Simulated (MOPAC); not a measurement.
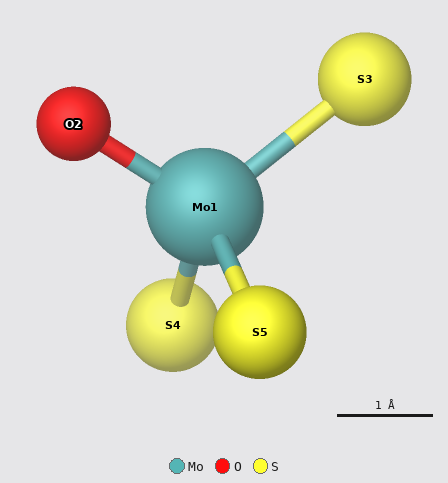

Figure 1. The structure (ball-and-stick view, seen at a tilt; atoms are numbered from 1 in the order of the input). Sticks mark near contacts.

**Run report: MoS$_{3}$O (charge −2), polarizability calculation**

MoS$_{3}$O, charge −2, computed with PM7, closed shell, dispersion built in (MOPAC 23.2.5).

The geometry comes from this level: GFN2-xTB.

**Input file (mol.mop)**
```
PM7 1SCF CHARGE=-2 SINGLET POLAR(E=(0.0,0.25,0.5)) THREADS=1 AUX(PRECISION=6)
polarizability of MoOS3

Mo   0.000000  1    0.000000  1    0.000000  1     0   0   0
O    1.676786  1    0.000000  1    0.000000  1     1   0   0
S    2.194152  1  110.870737  1    0.000000  1     1   2   0
S    2.194247  1  110.845029  1  240.012117  1     1   2   3
S    2.194296  1  110.934803  1  120.013274  1     1   2   3
```

**File mol.xyz**
```
5
polarizability of MoOS3
Mo     0.000640    -0.001390     0.133940
O      0.008930    -0.015070     1.810650
S      2.046930     0.010020    -0.657810
S     -1.032430     1.778510    -0.627270
S     -1.024070    -1.772080    -0.659510
```

Hardware: 1 thread of Arm Neoverse N1, 54 GiB of memory available, shared host.

Command:
```bash
obabel mol.xyz -omopin -xk "PM7 1SCF CHARGE=-2 SINGLET POLAR(E=(0.0,0.25,0.5)) THREADS=1 AUX(PRECISION=6)" -O mol.mop
mopac mol.mop
```

**The program's output**
```
MOPAC v23.2.5
PM7 CALCULATION RESULTS

 *  PM7        - The PM7 Hamiltonian to be used
 *  SINGLET    - SPIN STATE DEFINED AS A SINGLET
 *  POLAR      - CALCULATE FIRST, SECOND AND THIRD-ORDER POLARIZABILITIES
 *
 *
 *
 *                 CHARGE ON SYSTEM = -2
 *
 *
 *
 *  1SCF       - DO 1 SCF AND THEN STOP
PM7 1SCF CHARGE=-2 SINGLET POLAR(E=(0.0,0.25,0.5)) THREADS=1 AUX(PRECISION=6)
 polarizability of MoOS3

  ATOM    CHEMICAL      BOND LENGTH      BOND ANGLE     TWIST ANGLE
 NUMBER    SYMBOL       (ANGSTROMS)      (DEGREES)       (DEGREES)
   (I)                     NA:I           NB:NA:I       NC:NB:NA:I       NA    NB    NC
     1      Mo          0.00000000  *    0.0000000  *    0.0000000  *     0     0     0
     2       O          1.67678600  *    0.0000000  *    0.0000000  *     1     0     0
     3       S          2.19415200  *  110.8707370  *    0.0000000  *     1     2     0
     4       S          2.19424700  *  110.8450290  * -119.9878830  *     1     2     3
     5       S          2.19429600  *  110.9348030  *  120.0132740  *     1     2     3

          CARTESIAN COORDINATES

    NO.       ATOM           X           Y           Z

     1        Mo          0.0000      0.0000      0.0000
     2         O          1.6768      0.0000      0.0000
     3         S         -0.7817      2.0502      0.0000
     4         S         -0.7808     -1.0249      1.7761
     5         S         -0.7840     -1.0251     -1.7746

           Empirical Formula: O Mo S3  =     5 atoms

      MOLECULAR POINT GROUP   :   C3v

 SINGLET STATE CALCULATION

      RHF CALCULATION, NO. OF DOUBLY OCCUPIED LEVELS = 16

 -------------------------------------------------------------------------------
 PM7 1SCF CHARGE=-2 SINGLET POLAR(E=(0.0,0.25,0.5)) THREADS=1 AUX(PRECISION=6)
 polarizability of MoOS3

     1SCF WAS SPECIFIED, SO BFGS WAS NOT USED
     SCF FIELD WAS ACHIEVED

                              PM7 CALCULATION

          FINAL HEAT OF FORMATION =        -99.53109 KCAL/MOL =    -416.43807 KJ/MOL

          COSMO AREA              =        148.32 SQUARE ANGSTROMS
          COSMO VOLUME            =        146.91 CUBIC ANGSTROMS

          IONIZATION POTENTIAL    =          0.314047 EV
          HOMO LUMO ENERGIES (EV) =         -0.314  7.591
          NO. OF FILLED LEVELS    =         16
          MOLECULAR WEIGHT        =        208.1194         POINT GROUP:  C3v

          MOLECULAR DIMENSIONS (Angstroms)

            Atom       Atom       Distance
            S     4    S     3     3.55119
            S     5    O     2     3.20248
            S     3    S     5     2.36096

          SCF CALCULATIONS        =          1

          WALL-CLOCK TIME         =      0.023 SECONDS
          COMPUTATION TIME        =      0.027 SECONDS

  ATOM    CHEMICAL      BOND LENGTH      BOND ANGLE     TWIST ANGLE
 NUMBER    SYMBOL       (ANGSTROMS)      (DEGREES)       (DEGREES)
   (I)                     NA:I           NB:NA:I       NC:NB:NA:I       NA    NB    NC
     1      Mo          0.00000000  *    0.0000000  *    0.0000000  *     0     0     0
     2       O          1.67678600  *    0.0000000  *    0.0000000  *     1     0     0
     3       S          2.19415200  *  110.8707370  *    0.0000000  *     1     2     0
     4       S          2.19424700  *  110.8450290  * -119.9878830  *     1     2     3
     5       S          2.19429600  *  110.9348030  *  120.0132740  *     1     2     3

                             CARTESIAN COORDINATES

   1   Mo        0.000000000     0.000000000     0.000000000
   2    O        1.676786000     0.000000000     0.000000000
   3    S       -0.781690393     2.050186120     0.000000000
   4    S       -0.780804223    -1.024937124     1.776110513
   5    S       -0.784033798    -1.025133804    -1.774634222

           Empirical Formula: O Mo S3  =     5 atoms

      MOLECULAR POINT GROUP   :   C3v

                  EIGENVALUES
 -19.69414 -17.76192 -17.76128 -16.78140  -7.40623  -7.40417  -4.97943  -4.63565
  -4.63389  -1.97758  -1.52028  -1.51959  -1.21249  -0.60308  -0.60288  -0.31405
   7.59139   7.59267   8.08977   8.21733   8.21783   8.62972   8.64094   8.64099
   8.64572   8.75225   8.75911   8.75933   8.76089   8.76175   8.76197   9.11614
   9.77874   9.78061  10.63996  10.64213  11.78923  90.72300  90.72319  91.12616

              NET ATOMIC CHARGES AND DIPOLE CONTRIBUTIONS

  ATOM NO.   TYPE          CHARGE      No. of ELECS.   s-Pop       p-Pop       d-Pop
    1         Mo           1.526766        4.4732     0.14916     0.00974     4.31433
    2          O          -0.722263        6.7223     1.80322     4.91904
    3          S          -0.934727        6.9347     1.94301     4.95552     0.03620
    4          S          -0.934633        6.9346     1.94302     4.95543     0.03619
    5          S          -0.935144        6.9351     1.94304     4.95591     0.03619
 DIPOLE           X         Y         Z       TOTAL
 POINT-CHG.     2.485     0.001    -0.000     2.485
 HYBRID        -0.294    -0.000    -0.001     0.294
 SUM            2.191     0.001    -0.001     2.191

          ATOMIC ORBITAL ELECTRON POPULATIONS

     Atom    s        px        py        pz      x^2-y^2     xz        z^2       yz        xy
    1 Mo   0.14916   0.00546   0.00214   0.00214   0.78226   0.84905   0.89003   0.94393   0.84906
    2  O   1.80322   1.75002   1.58452   1.58450
    3  S   1.94301   1.68281   1.60376   1.66894   0.00875   0.00181   0.00469   0.00902   0.01193
    4  S   1.94302   1.68303   1.65252   1.61988   0.00341   0.00939   0.00958   0.00948   0.00433
    5  S   1.94304   1.68237   1.65297   1.62057   0.00342   0.00941   0.00955   0.00946   0.00435

 ENERGY OF "REORIENTED" SYSTEM WITHOUT FIELD:      -99.5310876480

  NFREQ=  3  IWFLB=  0  IBET=  1  IGAM=  1
  ATOL= 0.10000D-02  BTOL= 0.10000D-02    MAXITU=  500    MAXITA=  150

 CALCULATION OF STATIC FIELD QUANTITIES

 +++++ ALPHA AT       0.00000 EV.

                           COMPONENTS OF ALPHA

                     *X           *Y           *Z
           *=X:      69.0186      11.7061       3.1086
           *=Y:       0.0237      89.1096      19.4719
           *=Z:       0.0838      -0.0200      89.3413

  ISOTROPIC AVERAGE ALPHA =      82.48985 A.U. =     12.22373 ANG.**3

 +++++ BETA (SECOND HARMONIC GENERATION) AT       0.00000 EV.

                              COMPONENTS OF BETA
            *XX         *XY         *YY         *XZ         *YZ         *ZZ
   *=X   342.45608    -5.34741  -636.67948     3.62597   -54.74863  -634.49372
   *=Y    -0.31590  -635.35311  1029.24945   -55.33813    83.43956 -1174.62986
   *=Z    -1.19786    -1.00583    -0.86981  -637.88757 -1238.93189  -199.63355

 AVERAGE BETAX(SHG) VALUE AT   0.00000 EV =       -558.0573 a.u. = -0.482129E-29 ESU
 AVERAGE BETAY(SHG) VALUE AT   0.00000 EV =       -115.1512 a.u. = -0.994839E-30 ESU
 AVERAGE BETAZ(SHG) VALUE AT   0.00000 EV =        -85.3675 a.u. = -0.737525E-30 ESU

 AVERAGE BETA (SHG) VALUE AT   0.00000 EV =        576.1730 a.u. =  0.497780E-29 ESU
   (1 a.u. = 8.639418X10-33 esu)

 +++++ ALPHA AT       0.00000 EV.

                           COMPONENTS OF ALPHA

                     *X           *Y           *Z
           *=X:      70.1565      12.2654       3.3009
           *=Y:      -6.6316      88.7612      19.1648
           *=Z:       0.4572      -0.7369      89.1255

  ISOTROPIC AVERAGE ALPHA =      82.68106 A.U. =     12.25207 ANG.**3

 GAMMA (THIRD HARMONIC GENERATION) AT    0.00000 EV.

 GAMMA(X,X,X,X) =         12620.64427
 GAMMA(Y,Y,Y,Y) =         60053.16735
 GAMMA(Z,Z,Z,Z) =         59450.45035
 GAMMA(X,X,Y,Y) =          9682.25783
 GAMMA(X,X,Z,Z) =         10313.70638
 GAMMA(Y,Y,X,X) =         10204.02640
 GAMMA(Y,Y,Z,Z) =         20561.78078
 GAMMA(Z,Z,X,X) =         10228.95834
 GAMMA(Z,Z,Y,Y) =         20849.81346

 AVERAGE GAMMA VALUE AT    0.00000 =         42792.96103 a.u. =        21553.54172 ESU (X10-39)

 CALCULATION FOR A FREQUENCY OF    0.25000 EV  =       0.00919 A.U.
                  WAVELENGTH OF    4959.37 NM  =    2016.38525 CM(-1)

 +++++ ALPHA AT       0.25000 EV.

                           COMPONENTS OF ALPHA

                     *X           *Y           *Z
           *=X:      66.5260       9.5660       2.3508
           *=Y:       6.2391      89.9157      20.9414
           *=Z:       3.6253       2.0272      89.8599

  ISOTROPIC AVERAGE ALPHA =      82.10053 A.U. =     12.16604 ANG.**3

 +++++ BETA (SECOND HARMONIC GENERATION) AT       0.25000 EV.

                              COMPONENTS OF BETA
            *XX         *XY         *YY         *XZ         *YZ         *ZZ
   *=X   277.34761   -23.73028  -663.89740    -9.68315   -71.92155  -642.19790
   *=Y   -90.56284  -693.41647  1050.04770  -104.70803    80.33765 -1189.97644
   *=Z   -41.24408   -34.98090   -29.49897  -588.84198 -1240.96564  -204.88838

 AVERAGE BETAX(SHG) VALUE AT   0.25000 EV =       -607.7139 a.u. = -0.525029E-29 ESU
 AVERAGE BETAY(SHG) VALUE AT   0.25000 EV =       -131.9576 a.u. = -0.114004E-29 ESU
 AVERAGE BETAZ(SHG) VALUE AT   0.25000 EV =       -108.8198 a.u. = -0.940140E-30 ESU

 AVERAGE BETA (SHG) VALUE AT   0.25000 EV =        631.3246 a.u. =  0.545428E-29 ESU
   (1 a.u. = 8.639418X10-33 esu)

 +++++ ALPHA AT       0.75000 EV.

                           COMPONENTS OF ALPHA

                     *X           *Y           *Z
           *=X:      70.1656      13.3445       4.1365
           *=Y:      -6.4732      89.1284      21.7718
           *=Z:       1.0547      -0.4818      89.6082

  ISOTROPIC AVERAGE ALPHA =      82.96740 A.U. =     12.29450 ANG.**3

 GAMMA (THIRD HARMONIC GENERATION) AT    0.25000 EV.

 GAMMA(X,X,X,X) =          4951.55682
 GAMMA(Y,Y,Y,Y) =         60159.99814
 GAMMA(Z,Z,Z,Z) =         61217.72636
 GAMMA(X,X,Y,Y) =          9528.90428
 GAMMA(X,X,Z,Z) =          6685.67426
 GAMMA(Y,Y,X,X) =         11338.00382
 GAMMA(Y,Y,Z,Z) =         20964.05326
 GAMMA(Z,Z,X,X) =          9280.63186
 GAMMA(Z,Z,Y,Y) =         21627.92122

 AVERAGE GAMMA VALUE AT    0.25000 =         41150.89400 a.u. =        20726.48140 ESU (X10-39)

 CALCULATION FOR A FREQUENCY OF    0.50000 EV  =       0.01837 A.U.
                  WAVELENGTH OF    2479.68 NM  =    4032.77050 CM(-1)

 +++++ ALPHA AT       0.50000 EV.

                           COMPONENTS OF ALPHA

                     *X           *Y           *Z
           *=X:      66.4801       9.8281       2.5694
           *=Y:       6.3332      90.0951      21.8930
           *=Z:       3.6900       2.1418      90.0531

  ISOTROPIC AVERAGE ALPHA =      82.20944 A.U. =     12.18218 ANG.**3

 +++++ BETA (SECOND HARMONIC GENERATION) AT       0.50000 EV.

                              COMPONENTS OF BETA
            *XX         *XY         *YY         *XZ         *YZ         *ZZ
   *=X   280.51470   -25.71919  -673.02185    -9.43082   -78.49237  -649.50938
   *=Y   -89.44424  -700.42969  1062.70423  -109.69632    88.04045 -1204.32599
   *=Z   -41.73587   -36.40023   -31.84954  -596.87861 -1260.80897  -222.56345

 AVERAGE BETAX(SHG) VALUE AT   0.50000 EV =       -615.1207 a.u. = -0.531429E-29 ESU
 AVERAGE BETAY(SHG) VALUE AT   0.50000 EV =       -135.7428 a.u. = -0.117274E-29 ESU
 AVERAGE BETAZ(SHG) VALUE AT   0.50000 EV =       -116.8113 a.u. = -0.100918E-29 ESU

 AVERAGE BETA (SHG) VALUE AT   0.50000 EV =        640.6594 a.u. =  0.553492E-29 ESU
   (1 a.u. = 8.639418X10-33 esu)

 +++++ ALPHA AT       1.50000 EV.

                           COMPONENTS OF ALPHA

                     *X           *Y           *Z
           *=X:      70.4760      14.8104       5.2458
           *=Y:      -6.0771      90.1721      25.4672
           *=Z:       1.3219      -0.3565      90.7311

  ISOTROPIC AVERAGE ALPHA =      83.79305 A.U. =     12.41685 ANG.**3

 GAMMA (THIRD HARMONIC GENERATION) AT    0.50000 EV.

 GAMMA(X,X,X,X) =          5773.44618
 GAMMA(Y,Y,Y,Y) =         62589.78704
 GAMMA(Z,Z,Z,Z) =         63384.87780
 GAMMA(X,X,Y,Y) =          9954.95166
 GAMMA(X,X,Z,Z) =          7043.30124
 GAMMA(Y,Y,X,X) =         11817.51320
 GAMMA(Y,Y,Z,Z) =         21724.06995
 GAMMA(Z,Z,X,X) =          9630.43560
 GAMMA(Z,Z,Y,Y) =         22621.33496

 AVERAGE GAMMA VALUE AT    0.50000 =         42907.94353 a.u. =        21611.45499 ESU (X10-39)

 *                    *
 * JOB ENDED NORMALLY *
 *                    *

 TOTAL JOB TIME:             0.16 SECONDS

 == MOPAC DONE ==
```

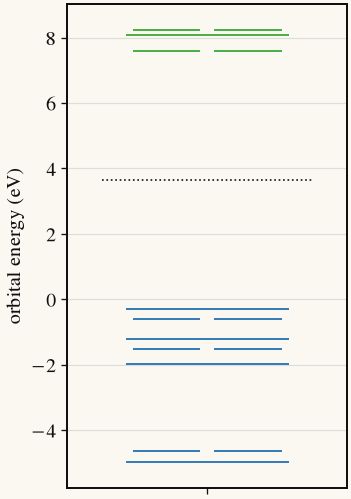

Figure 2. Orbital energies near the frontier; the dotted line parts filled from empty levels, and levels within 0.02 eV of each other stand side by side. Highest filled −0.31 eV, lowest empty 7.59 eV, 7.90 eV apart.

**Key numbers**

| quantity | value |
| --- | --- |
| outcome | converged |
| heat of formation | −99.53 kcal/mol |
| basis functions | 40 |
| HOMO | −0.31 eV |
| LUMO | 7.59 eV |
| peak memory | 0.086 GiB |

**Remarks**

MOPAC's energies along a path are heats of formation.
